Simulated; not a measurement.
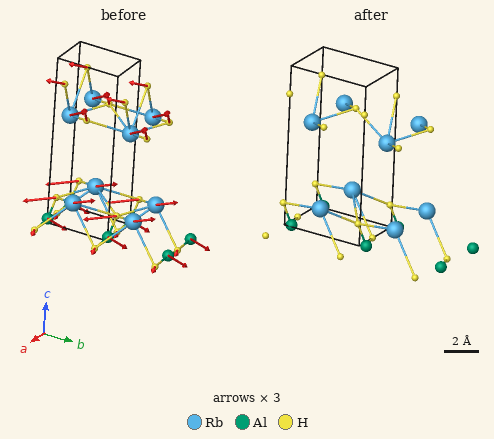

The structure of a crystal of Rb2AlH4 (a generated structure, set up in P1) (coarse preliminary run) before (left) and after (right) a relaxation, at one scale. The red arrows give the displacements (the part carried along by the change of the cell is left out), 3 times their true length.

A ball-and-stick model of the cell of the calculation, repeated 2 × 2 × 1 with one cell outlined, seen slightly off an axis.

The calculation used an electronic-structure code, DFT PBE, scalar-relativistic, plane waves, PAW. Set-up: plane-wave cutoff 420 eV; k-point mesh 6 × 6 × 6; occupations gaussian; smearing width 0.2 eV; no spin polarisation; cell and atoms relaxed; force threshold 0.025 eV/Å; at most 60 steps.

What changed between the two?

Over 18 accepted moves (20 points after the start) the energy falls by 1.177 eV per cell of the calculation. Largest force component: 4.3 eV/Å at the start, 0.014 eV/Å at the end. The pressure goes from 1.67 to 0.02 GPa. At 2 points the geometry stayed and the basis and grid were re-selected for the new cell (energy shift of 45.8 meV per cell of the calculation at most each time). The largest move relative to the cell is that of an H atom, 0.68 Å roughly along [0 −3 −1]. By element the largest moves are H 0.68 Å, Al 0.53 Å, Rb 0.45 Å. Cell: a 3.856 → 4.678 Å (+21.3 %), b 3.877 → 4.704 Å (+21.3 %), c 9.825 → 9.459 Å (−3.7 %), α 101.3° → 102.4°, β 100.8° → 102.3°, γ 90.5° → 98.1°. Volume +37.9 %. Near-neighbour distances that change, for instance: H–Rb 2.710 → 4.467 Å, H–Rb 3.016 → 4.465 Å, Al–H 2.038 → 3.135 Å, Al–H 2.090 → 3.079 Å. New near contacts form, among them: Al–H (2.09 → 1.63 Å). Near contacts open, among them: H–Rb (2.71 → 4.47 Å), H–Rb (3.02 → 4.47 Å). Bond angles that change, for instance: Rb–H–Al 95.1° → 139.3°, H–Al–H 85.1° → 107.5°, H–Al–H 88.7° → 107.8°. The space group (tolerance 0.01 Å) goes from P1 (No. 1) to Cm (No. 8). The run took 3.2 min on 4 threads of Arm Neoverse V2, on a shared host, peak memory 0.72 GiB.

Limits of the set-up: without a dispersion correction the spacing of layers or molecules that only dispersion holds together is unreliable.
